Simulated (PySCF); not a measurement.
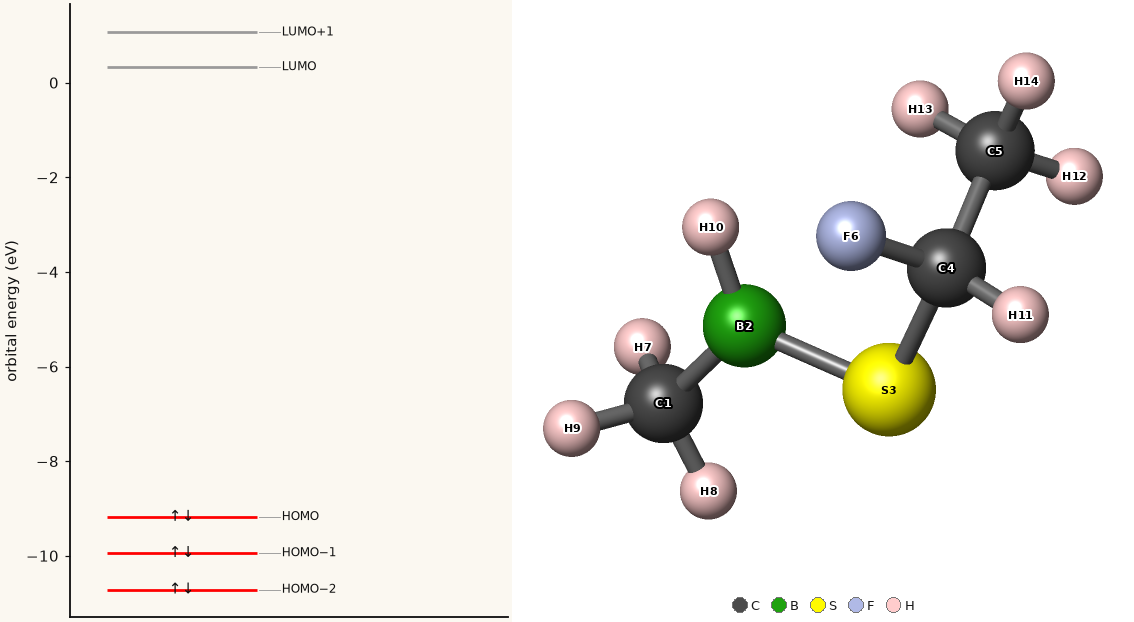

C₃H₈BFS, SMILES CBS[C@@H](C)F. Kohn-Sham orbital energies near the frontier, CAM-B3LYP/def2-SVPD in PySCF 2.14.0, at a GFN2-xTB geometry (no frequency check), isolated molecule; empty levels in grey, levels within 0.03 eV side by side.

**Where do the frontier orbitals lie?**

HOMO at −9.18 eV, LUMO at 0.33 eV, 9.51 eV apart.

**How far below the HOMO does the next level lie?**

0.76 eV.

**List the levels with the atoms that carry most of them (a dash for levels above zero or within 0.03 eV of another, where shares mean little).**

```
orbital  energy (eV)               Löwdin shares
 LUMO+1         1.06                           –
   LUMO         0.33                           –
   HOMO        −9.18    S3 66 %, B2 14 %, C4 6 %
 HOMO−1        −9.94  S3 47 %, B2 17 %, H10 10 %
 HOMO−2       −10.71   S3 20 %, C1 18 %, B2 16 %
```

Known limits of this run: the tight-binding geometry is rougher than a DFT one and adds to the error; one conformer of a flexible molecule; empty levels above zero depend strongly on the basis.

Run time: the TDDFT CAM-B3LYP/def2-SVPD run behind this (14 atoms in its input) took 47 s on one thread of Arm Neoverse N1, with a peak memory of 0.87 GiB. The host was shared with other jobs, which can slow a run.
